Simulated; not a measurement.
**CH4AlClO···AlH3: density, localisation and related maps**

Input

```
crystal:
  periodic: [false, false, false]
  atoms:
    - { symbol: Al, position_ang: [-0.9947, -0.6458, 0.3553] }
    - { symbol: O, position_ang: [0.9854, -0.6117, 1.2652] }
    - { symbol: C, position_ang: [-0.6628, -0.7126, -1.5907] }
    - { symbol: Cl, position_ang: [-2.2286, -1.5407, 1.6738] }
    - { symbol: Al, position_ang: [1.0008, 1.4847, 0.68] }
    - { symbol: H, position_ang: [-0.9971, 1.3327, 0.6733] }
    - { symbol: H, position_ang: [1.5404, 1.6408, -0.7543] }
    - { symbol: H, position_ang: [1.5747, 2.2969, 1.8556] }
    - { symbol: H, position_ang: [1.4989, -1.2026, 1.8034] }
    - { symbol: H, position_ang: [0.1195, -1.4121, -1.8944] }
    - { symbol: H, position_ang: [-1.5354, -0.9185, -2.2135] }
    - { symbol: H, position_ang: [-0.3012, 0.2891, -1.8537] }
basis:
  gaussian: { orbitals: "6-31G*" }
hamiltonian:
  xc: b3lyp
  dispersion: d4
relax:
  f_tol: 0.15
  max_steps: 25
  restrain:
    - { distance: [0, 5], at: 2.82, k: 30.0 }
    - { distance: [4, 1], at: 3.17, k: 30.0 }
    - { distance: [0, 1], at: 1.87, k: 30.0 }
    - { distance: [4, 5], at: 1.52, k: 30.0 }
output:
  orbitals: {}
```

Run with:

```sh
dft run input.yaml --threads 2 --pin off --max-ram 3072MiB --backend cpu --events-out ev --progress --plain --runs-dir out
```

The fields are those of the run's last geometry, not of the input's.

Not at a stationary point (largest force 1.8 eV/Å).

Computed with RKS B3LYP-D4/6-31G* in the program.

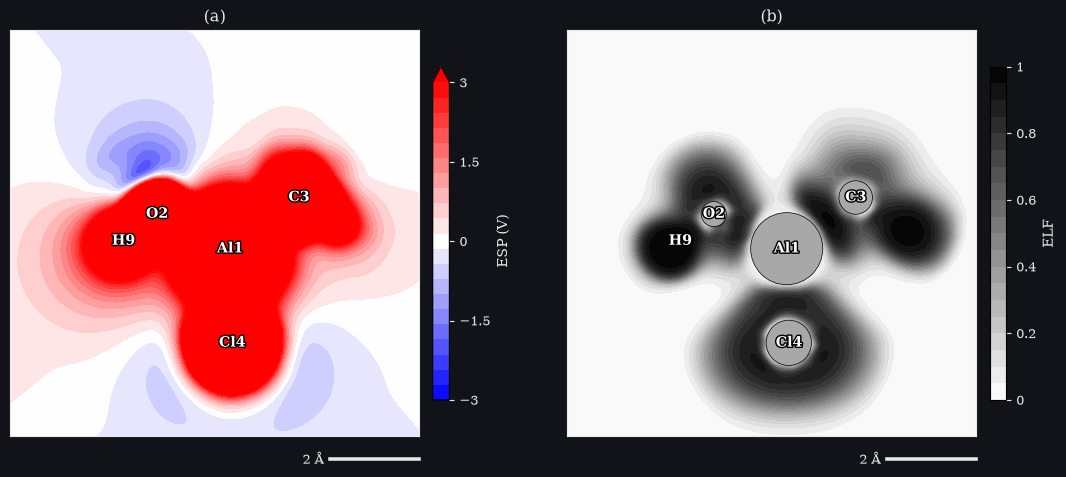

Figure 1. (a) molecular electrostatic potential; (b) electron localisation function on the plane of atoms O2, Al1 and Cl4. Grey discs cover the atomic cores in the ELF map.

### What does the map show?

- The section cuts through Al, O, C, Cl and H sites.
- Al–O (1.82 Å): the ELF peaks at about 0.85 in the valence shell of O, 0.6 Å from its nucleus, and is about 0.50 at the midpoint.
- C–Al (1.94 Å): the ELF peaks at about 0.95 in the valence shell of C, 0.7 Å from its nucleus, and is about 0.85 at the midpoint.
- Al–Cl (2.12 Å): the ELF peaks at about 0.85 in the valence shell of Cl, 0.9 Å from its nucleus, and is about 0.80 at the midpoint.
- O–H (0.97 Å): the ELF climbs to about 1 towards the hydrogen, as it does in any bond to H: a covalent bond by its length.
- The ELF also peaks beside Cl4 and O2, away from the bonds: lone-pair regions.
- Outside the dense part of the complex the potential is most negative (−2.0 V) near O2.

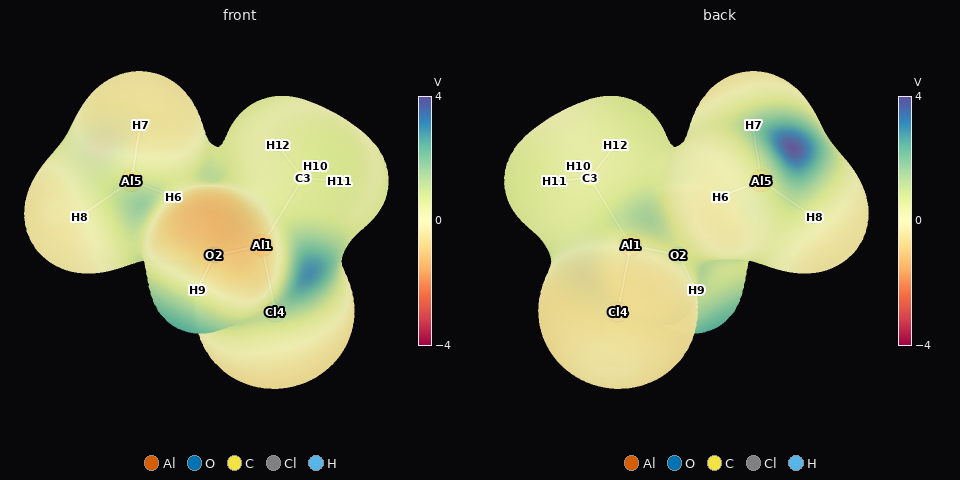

Figure 2. The electrostatic potential painted on the density surface at 0.002 e/bohr³, seen from the front and from behind; red is negative and blue positive.

### Describe the electrostatic potential map.

The most negative region (about −1.3 V) lies over O2, the most positive (about +3.4 V) over Al5. O2 is a likely acceptor of a hydrogen bond.

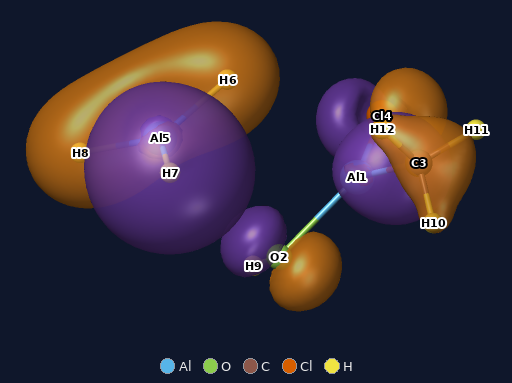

Figure 3. One frontier orbital at ±0.08 Å⁻³ᐟ² (orange and purple are the two phases), seen from one side.

### Which orbital is it: HOMO or LUMO?

The HOMO, at −8.39 eV. Its weight (Hirshfeld) is mainly on H7 (about 30 %), Al5 (about 30 %), H8 (about 10 %), H6 (about 10 %) and C3 (about 5 %).

Timing: the B3LYP-D4/6-31G* relaxation behind this (12 atoms in its input) took 26 s (wall time) on 2 threads of AMD EPYC 9R14 (Zen 4), with a peak memory of 0.25 GiB. The host was shared, and the program was a development build.
